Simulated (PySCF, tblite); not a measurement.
# C2H12N2SeSi2: geometry, infrared bands and NMR shifts

What infrared bands and NMR shifts should C2H12N2SeSi2 (`CN[Si@H](C[SeH])N[SiH3]`) show?

Computed with tblite 0.8.0 and PySCF 2.14.0, with density-fitted response routines of our own, on a single molecule in the gas phase. Atoms count from 0, in the outputs and in this text.

### Step 1. The starting structure

19 atoms, charge 0, multiplicity 1; geometry from: force field or distance geometry start.

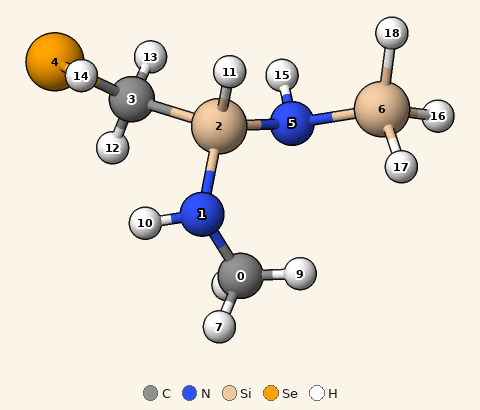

As it starts; carbon grey, nitrogen blue, silicon light orange, selenium orange, hydrogen white, atoms numbered; sticks join atoms by distance.

### Step 2. Optimising the geometry with GFN2-xTB

Job settings and geometry (Å):

```
{"job": {"kind": "relax", "xc": "GFN2-xTB", "basis": "xTB"}, "charge": 0, "multiplicity": 1}
C     -1.080100    -1.650900    -1.125800
N     -1.238400    -0.995200     0.132500
Si    -0.096800     0.304700     0.479900
C     -1.057600     1.931100     0.351900
Se    -2.117800     2.258900     1.947600
N      1.245400     0.454200    -0.653600
Si     2.638800    -0.585800    -0.256100
H     -1.930100    -2.370200    -1.208900
H     -1.177600    -0.983200    -1.999300
H     -0.173400    -2.252400    -1.152400
H     -2.203600    -0.668400     0.294500
H      0.357100     0.156000     1.874600
H     -1.681200     1.898100    -0.549100
H     -0.283400     2.714000     0.175500
H     -2.059800     0.993600     2.802100
H      1.599200     1.446600    -0.542700
H      3.617000    -0.468200    -1.355300
H      2.276800    -2.020400    -0.184700
H      3.355800    -0.153300     0.961600
```

Started as:

```bash
$ OMP_NUM_THREADS=1 python probes_run.py task.json out
```

The driver reads the jobs from task.json and runs them one after another.

What it wrote:

```text
step      E/eV     max force
  0    -623.06613    2.063
  1    -623.25025    1.244
  2    -623.34880    1.059
  3    -623.45084    0.671
  4    -623.49804    0.570
  5    -623.54315    0.519
  6    -623.58326    0.504
  7    -623.60960    0.422
  8    -623.62827    0.409
  9    -623.64235    0.262
 10    -623.65516    0.297
 11    -623.66695    0.283
 12    -623.67747    0.310
 13    -623.68680    0.283
 14    -623.69475    0.246
 15    -623.70094    0.178
 16    -623.70559    0.202
 17    -623.70961    0.157
 18    -623.71327    0.156
 19    -623.71642    0.142
 20    -623.71933    0.166
 21    -623.72211    0.205
 22    -623.72514    0.137
 23    -623.72816    0.107
 24    -623.73026    0.097
 25    -623.73283    0.131
 26    -623.73550    0.120
 27    -623.73807    0.113
 28    -623.74034    0.104
 29    -623.74260    0.124
 30    -623.74514    0.212
 31    -623.74867    0.168
 32    -623.75429    0.179
 33    -623.76029    0.148
 34    -623.76360    0.140
 35    -623.76751    0.138
 36    -623.77139    0.143
 37    -623.77694    0.187
 38    -623.78377    0.174
 39    -623.79004    0.200
 40    -623.78889    0.453
 41    -623.79822    0.175
 42    -623.80180    0.127
 43    -623.80743    0.119
 44    -623.81206    0.126
 45    -623.81552    0.128
 46    -623.81872    0.114
 47    -623.82200    0.119
 48    -623.82610    0.160
 49    -623.83127    0.193
 50    -623.83522    0.228
 51    -623.84067    0.239
 52    -623.84504    0.177
 53    -623.85259    0.171
 54    -623.85669    0.199
 55    -623.86499    0.242
 56    -623.87018    0.203
 57    -623.87441    0.198
 58    -623.87959    0.152
 59    -623.88543    0.131
 60    -623.88832    0.137
 61    -623.89129    0.135
 62    -623.89392    0.129
 63    -623.89737    0.176
 64    -623.90127    0.189
 65    -623.90538    0.162
 66    -623.90867    0.130
 67    -623.91195    0.159
 68    -623.91488    0.151
 69    -623.91770    0.097
 70    -623.91932    0.096
 71    -623.92105    0.077
 72    -623.92247    0.093
 73    -623.92372    0.069
 74    -623.92456    0.058
 75    -623.92514    0.052
 76    -623.92565    0.047
 77    -623.92620    0.048
 78    -623.92671    0.054
 79    -623.92718    0.050
 80    -623.92773    0.061
 81    -623.92871    0.087
 82    -623.93031    0.084
 83    -623.93226    0.093
 84    -623.93365    0.063
 85    -623.93439    0.058
 86    -623.93490    0.068
 87    -623.93546    0.074
 88    -623.93597    0.048
 89    -623.93627    0.037
 90    -623.93642    0.028
 91    -623.93661    0.030
 92    -623.93699    0.041
 93    -623.93753    0.048
 94    -623.93808    0.049
 95    -623.93845    0.055
 96    -623.93873    0.048
 97    -623.93907    0.036
 98    -623.93947    0.039
 99    -623.93981    0.036
100    -623.94007    0.037
101    -623.94033    0.044
102    -623.94064    0.040
103    -623.94095    0.030
104    -623.94118    0.052
105    -623.94133    0.034
106    -623.94147    0.022
107    -623.94157    0.019
108    -623.94165    0.021
109    -623.94174    0.024
110    -623.94183    0.023
111    -623.94193    0.021
112    -623.94203    0.023
113    -623.94209    0.016
114    -623.94214    0.017
115    -623.94219    0.017
116    -623.94223    0.014
117    -623.94225    0.015
118    -623.94228    0.014
119    -623.94233    0.020
120    -623.94240    0.029
121    -623.94249    0.031
122    -623.94259    0.032
123    -623.94266    0.033
124    -623.94273    0.023
125    -623.94279    0.018
126    -623.94284    0.017
127    -623.94289    0.021
128    -623.94297    0.026
129    -623.94307    0.024
130    -623.94318    0.021
131    -623.94326    0.017
132    -623.94331    0.017
133    -623.94336    0.017
134    -623.94342    0.021
135    -623.94351    0.022
136    -623.94360    0.022
137    -623.94366    0.020
138    -623.94371    0.017
139    -623.94376    0.015
140    -623.94379    0.010
141    -623.94382    0.009
```

Step by step: (not every step is listed)

| step | energy from step 0 (eV) | largest force (eV/Å) |
| --- | --- | --- |
| 0 | 0.0000 | 2.0628 |
| 1 | -0.1841 | 1.2437 |
| 2 | -0.2827 | 1.0589 |
| 3 | -0.3847 | 0.6715 |
| 4 | -0.4319 | 0.5698 |
| 5 | -0.4770 | 0.5191 |
| 6 | -0.5171 | 0.5041 |
| 7 | -0.5435 | 0.4225 |
| 8 | -0.5621 | 0.4091 |
| 20 | -0.6532 | 0.1660 |
| 32 | -0.6882 | 0.1793 |
| 44 | -0.7459 | 0.1263 |
| 56 | -0.8040 | 0.2034 |
| 68 | -0.8487 | 0.1512 |
| 80 | -0.8616 | 0.0610 |
| 92 | -0.8709 | 0.0414 |
| 104 | -0.8750 | 0.0521 |
| 116 | -0.8761 | 0.0139 |
| 128 | -0.8768 | 0.0263 |
| 136 | -0.8775 | 0.0222 |
| 137 | -0.8775 | 0.0201 |
| 138 | -0.8776 | 0.0169 |
| 139 | -0.8776 | 0.0153 |
| 140 | -0.8777 | 0.0100 |
| 141 | -0.8777 | 0.0086 |

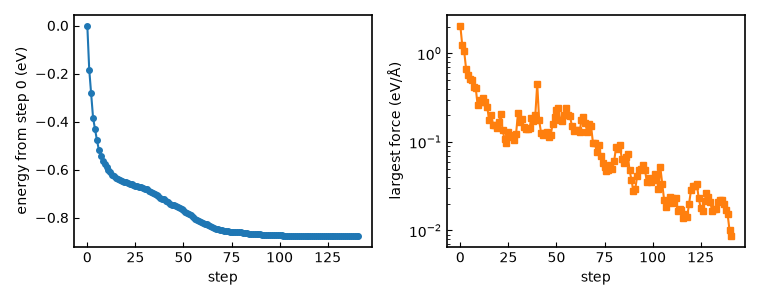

Energy and largest force along the relaxation.

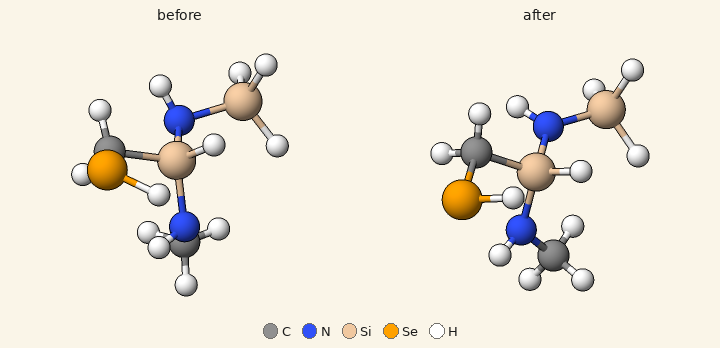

The geometry before (left) and after (right).

Distances of close pairs at the start and the end, largest changes first:

| bond | before (Å) | after (Å) | change (Å) |
| --- | --- | --- | --- |
| Se4–H14 | 1.528 | 1.446 | -0.081 |
| N5–Si6 | 1.784 | 1.729 | -0.055 |
| N5–H15 | 1.059 | 1.007 | -0.053 |
| N1–Si2 | 1.765 | 1.715 | -0.050 |
| Si2–N5 | 1.763 | 1.728 | -0.035 |
| C3–H13 | 1.115 | 1.088 | -0.027 |
| C0–H7 | 1.117 | 1.095 | -0.022 |
| N1–H10 | 1.032 | 1.011 | -0.021 |

The final coordinates are the input of the step that follows.

### Step 3. Infrared spectrum with GFN2-xTB

Job settings and geometry (Å):

```
{"job": {"kind": "ir", "xc": "GFN2-xTB", "basis": "xTB"}, "charge": 0, "multiplicity": 1}
C     -1.067528    -1.836770    -1.066527
N     -1.312154    -0.523814    -0.517161
Si    -0.179112     0.332656     0.443312
C     -0.909124     2.074844     0.641790
Se    -2.576335     2.039357     1.664241
N      1.333535     0.458379    -0.382433
Si     2.702929    -0.594627    -0.307722
H     -1.335827    -2.638065    -0.370312
H     -1.637681    -1.970615    -1.987633
H     -0.007377    -1.918637    -1.293668
H     -2.295587    -0.358858    -0.353128
H      0.117122    -0.226926     1.773505
H     -1.181330     2.520689    -0.313063
H     -0.228000     2.751803     1.152463
H     -2.058117     1.280682     2.781376
H      1.437552     1.256986    -0.986333
H      3.399603    -0.461642    -1.587556
H      2.202978    -1.953493    -0.102157
H      3.584651    -0.222697     0.803545
```

What it wrote:

```text
mode    cm-1     km/mol
  1     -30.8      1.08
  2      37.3      0.98
  3      74.1      1.30
  4      81.1      0.33
  5      88.5      0.05
  6     130.2      0.65
  7     144.2      1.41
  8     164.6      6.24
  9     179.5     15.17
 10     202.9      0.72
 11     245.5     70.06
 12     258.8     19.82
 13     338.8     12.40
 14     500.7     71.66
 15     556.7      6.28
 16     572.3     24.93
 17     575.0     55.98
 18     625.5     25.32
 19     677.2     59.24
 20     698.6    159.67
 21     722.9     96.48
 22     758.6    299.50
 23     761.6     91.09
 24     773.1    104.98
 25     800.8    157.04
 26     819.4    403.40
 27     841.7    171.41
 28     993.3    269.32
 29    1051.9     29.90
 30    1062.8     24.64
 31    1110.0      1.65
 32    1149.9      8.10
 33    1160.0     64.54
 34    1196.9    378.74
 35    1356.1    107.26
 36    1416.6      4.32
 37    1425.6      9.39
 38    1490.0      3.21
 39    1497.8      3.11
 40    2039.9    413.63
 41    2170.8    238.54
 42    2218.5    415.03
 43    2251.0    355.20
 44    2257.8    245.09
 45    2920.6     56.60
 46    2977.4     45.12
 47    2989.0     26.67
 48    2992.7     19.26
 49    3038.5     21.51
 50    3420.0      4.72
 51    3480.9      0.28
```

The strongest bands and the atoms that carry them (share of the mass-weighted mode):

| cm⁻¹ | km/mol | atoms |
| --- | --- | --- |
| 759 | 299.5 | H16 27 %, H17 21 %, H14 11 % |
| 819 | 403.4 | H17 32 %, H18 25 %, H16 11 % |
| 993 | 269.3 | N5 49 %, H15 27 %, Si2 12 % |
| 1197 | 378.7 | H15 68 %, N5 28 % |
| 2040 | 413.6 | H14 98 % |
| 2218 | 415.0 | H18 89 % |
| 2251 | 355.2 | H16 94 % |
| 2258 | 245.1 | H17 91 % |

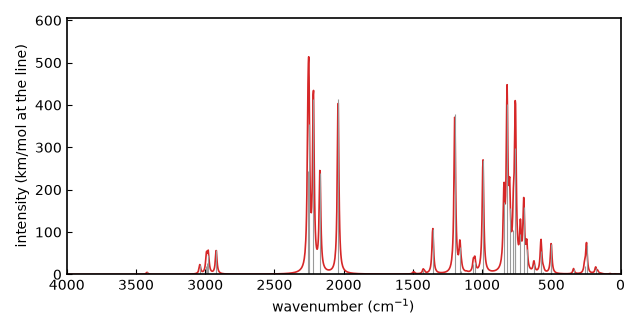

The infrared spectrum from these modes, unscaled. Lines are broadened to a width of 14 cm⁻¹ (Lorentzian).

### Step 4. Shielding tensors: PBE0/pcSseg-1

Settings changed since step 3:

```diff
@@ -1,2 +1,2 @@
-{"job": {"kind": "ir", "xc": "GFN2-xTB", "basis": "xTB"}, "charge": 0, "multiplicity": 1}
+{"job": {"kind": "nmr", "xc": "PBE0", "basis": "pcSseg-1"}, "charge": 0, "multiplicity": 1}
 C     -1.067528    -1.836770    -1.066527
```

Level: GIAO PBE0/pcSseg-1 NMR shielding, non-relativistic, gas phase.

What it wrote:

```text
coarse grid: 70424 points
cycle   1  E = -3172.4019163356  dE = -5.093e-01  |g| = 8.617e-01  |ddm| = 3.983e+00
cycle   2  E = -3172.3441900603  dE =  5.773e-02  |g| = 8.524e-01  |ddm| = 1.254e+00
cycle   3  E = -3172.4729812660  dE = -1.288e-01  |g| = 2.092e-01  |ddm| = 9.582e-01
cycle   4  E = -3172.4825723160  dE = -9.591e-03  |g| = 3.194e-02  |ddm| = 2.072e-01
cycle   5  E = -3172.4826939885  dE = -1.217e-04  |g| = 1.019e-02  |ddm| = 2.750e-02
cycle   6  E = -3172.4827163045  dE = -2.232e-05  |g| = 2.697e-03  |ddm| = 1.134e-02
cycle   7  E = -3172.4827176480  dE = -1.343e-06  |g| = 9.134e-04  |ddm| = 2.844e-03
final grid: 145792 points
cycle   8  E = -3172.4828014387  dE =  5.554e-08  |g| = 1.286e-03  |ddm| = 2.763e-03
cycle   9  E = -3172.4828010771  dE =  3.616e-07  |g| = 1.849e-03  |ddm| = 2.383e-03
cycle  10  E = -3172.4828017859  dE = -7.088e-07  |g| = 1.395e-04  |ddm| = 1.445e-03
cycle  11  E = -3172.4828017903  dE = -4.433e-09  |g| = 8.806e-06  |ddm| = 1.218e-04
cycle  12  E = -3172.4828017903  dE = -1.819e-11  |g| = 3.706e-06  |ddm| = 1.609e-05
converged SCF energy = -3172.4828017903

GIAO shielding tensors (ppm)
atom      isotropic    diamagn.    paramagn.     s11        s22        s33       span
  0 C      156.877     243.776     -86.900    132.388    152.460    185.782     53.393
  1 N      233.738     325.444     -91.706    203.383    229.950    267.881     64.498
  2 Si     376.158     882.463    -506.305    344.863    379.068    404.543     59.680
  3 C      181.062     255.074     -74.012    175.534    176.458    191.194     15.659
  4 Se    1943.232    2997.515   -1054.284   1695.566   1712.441   2421.688    726.121
  5 N      254.405     327.415     -73.010    229.635    236.201    297.378     67.744
  6 Si     404.356     879.642    -475.286    361.715    387.525    463.828    102.113
  7 H       28.882      28.862       0.019     23.493     26.666     36.485     12.991
  8 H       28.903      28.272       0.631     23.451     26.665     36.594     13.143
  9 H       28.825      31.063      -2.239     23.572     29.268     33.634     10.063
 10 H       30.525      33.576      -3.051     19.249     32.290     40.036     20.787
 11 H       26.881      32.297      -5.415     22.979     26.475     31.189      8.210
 12 H       30.973      32.355      -1.382     25.401     29.304     38.214     12.813
 13 H       30.005      31.265      -1.259     21.724     29.823     38.469     16.745
 14 H       30.319      29.876       0.443     20.787     27.251     42.919     22.132
 15 H       32.057      34.553      -2.497     22.960     30.193     43.017     20.056
 16 H       26.867      28.645      -1.778     23.269     24.824     32.507      9.237
 17 H       26.876      29.892      -3.016     22.652     26.867     31.109      8.458
 18 H       26.783      28.666      -1.883     22.542     24.896     32.910     10.368
```

Run time: 85 s. Hardware: 1 thread of Arm Neoverse N1, shared host; peak memory 0.95 GiB.

Shifts follow as δ = σ(reference) − σ, with reference shieldings (ppm) from runs at the same level and on the same kind of geometry: ¹H TMS 31.72, ¹³C TMS 186.9, ²⁹Si TMS 349.2, ¹⁵N NH3 267.7, ⁷⁷Se Me2Se 1758. The references are single molecules in the gas phase, so shifts against H2O, NH3, PH3, H3PO4 or CFCl3 are not on the usual liquid scales and can be off by tens of ppm. Atoms listed in one row are averaged.

| atoms | environment | σ (ppm) | δ (ppm) |
| --- | --- | --- | --- |
| C0 | methyl carbon bonded to N | 156.9 | 30.0 |
| C3 | sp3 CH2 bonded to Se and Si | 181.1 | 5.9 |
| H16, H17, H18 | hydrogen on a silicon bonded to N | 26.84 | 4.88 |
| H11 | hydrogen on a silicon bonded to C, 2 N | 26.88 | 4.84 |
| H7, H8, H9 | hydrogen on a methyl carbon bonded to N | 28.87 | 2.85 |
| H13 | hydrogen on an sp3 CH2 bonded to Se and Si | 30.01 | 1.71 |
| H14 | hydrogen on a selenium bonded to C | 30.32 | 1.40 |
| H10 | hydrogen on a nitrogen bonded to C, Si | 30.53 | 1.19 |
| H12 | hydrogen on an sp3 CH2 bonded to Se and Si | 30.97 | 0.74 |
| H15 | hydrogen on a nitrogen bonded to 2 Si | 32.06 | -0.34 |
| N1 | nitrogen bonded to C, Si, H | 233.7 | 34.0 |
| N5 | nitrogen bonded to 2 Si, H | 254.4 | 13.3 |
| Si2 | silicon bonded to C, 2 N, H | 376.2 | -27.0 |
| Si6 | silicon bonded to N, 3 H | 404.4 | -55.2 |
| Se4 | selenium bonded to C, H | 1943 | -185 |

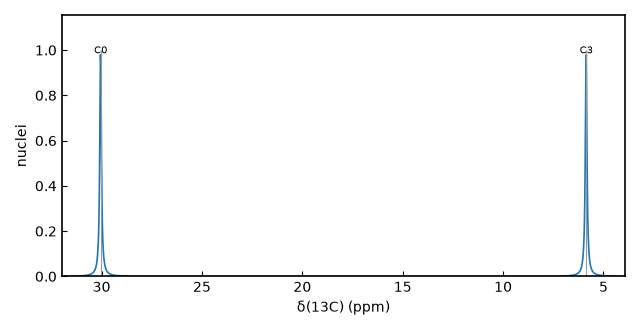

¹³C lines at the computed shifts, without couplings. Lines are broadened to a width of 0.10 ppm (Lorentzian).

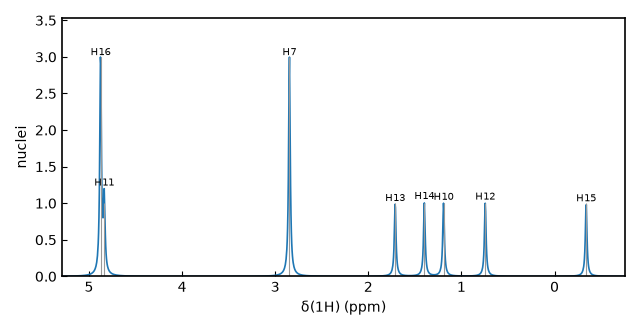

¹H lines at the computed shifts, without couplings. Lines are broadened to a width of 0.02 ppm (Lorentzian).

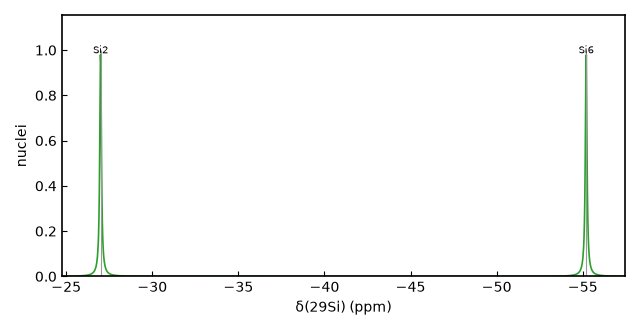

²⁹Si lines at the computed shifts, without couplings. Lines are broadened to a width of 0.11 ppm (Lorentzian).

Charges from the same density, by scheme (e):

| atoms | Mulliken | IAO | Hirshfeld | ESP fit |
| --- | --- | --- | --- | --- |
| C0 | -0.10 | -0.29 | -0.07 | -0.04 |
| N1 | -0.68 | -0.69 | -0.25 | -0.58 |
| Si2 | 1.04 | 1.14 | 0.40 | 0.45 |
| C3 | -0.60 | -0.67 | -0.18 | -0.50 |
| Se4 | -0.18 | 0.01 | -0.01 | -0.21 |
| N5 | -0.85 | -0.95 | -0.33 | -0.57 |
| Si6 | 0.63 | 0.76 | 0.35 | 0.48 |

Hirshfeld charges:

C0 -0.07; N1 -0.25; Si2 0.40; C3 -0.18; Se4 -0.01; N5 -0.33; Si6 0.35; H7 0.03; H8 0.04; H9 0.04; H10 0.10; H11 -0.10; H12 0.04; H13 0.04; H14 0.02; H15 0.12; H16 -0.08; H17 -0.08; H18 -0.09

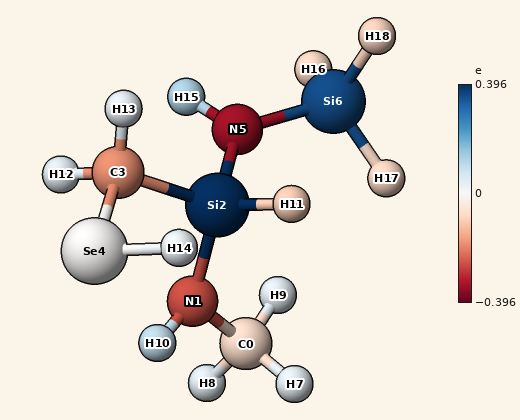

Hirshfeld charges, as colours on the atoms.

Mayer bond orders: C0–N1 0.98, N1–Si2 1.04, Si2–C3 0.85, C3–Se4 1.02, Si2–N5 0.94, N5–Si6 0.96.

### Step 5. What came out

| quantity | value |
| --- | --- |
| strongest single infrared mode (GFN2-xTB) | 2218 cm⁻¹, 415 km/mol |
| zero-point energy (GFN2-xTB) | 84.8 kcal/mol |
| ¹³C shifts against TMS (PBE0/pcSseg-1) | 30.0, 5.9 ppm |
| ¹H shifts against TMS (PBE0/pcSseg-1, means over atoms taken as alike) | 4.88, 4.84, 2.85, 1.71, 1.40, 1.19, 0.74, -0.34 ppm |
| ¹⁵N shifts against NH3 (PBE0/pcSseg-1) | 34.0, 13.3 ppm |
| ²⁹Si shifts against TMS (PBE0/pcSseg-1) | -27.0, -55.2 ppm |
| ⁷⁷Se shifts against Me2Se (PBE0/pcSseg-1) | -185 ppm |

In words: Over 141 steps the energy fell by 0.878 eV; of the close pairs, Se4–H14 changed most, 1.528 to 1.446 Å. The lowest mode is imaginary (31i cm⁻¹), so the xTB geometry is not a minimum. The strongest single mode, at 2218 cm⁻¹, moves mainly H18. Unscaled tight-binding wavenumbers are off by several per cent, some by more. Its intensities can rank the bands wrongly. C0 (methyl carbon bonded to N) lies farthest downfield among carbon, at 30.0 ppm; pulled downfield by the heteroatom. At PBE0/pcSseg-1: The largest span, 726 ppm, is at Se4, where the paramagnetic term is -1054 ppm. Spin-orbit coupling is left out, which matters for shieldings and couplings at and beside the heavy atoms.
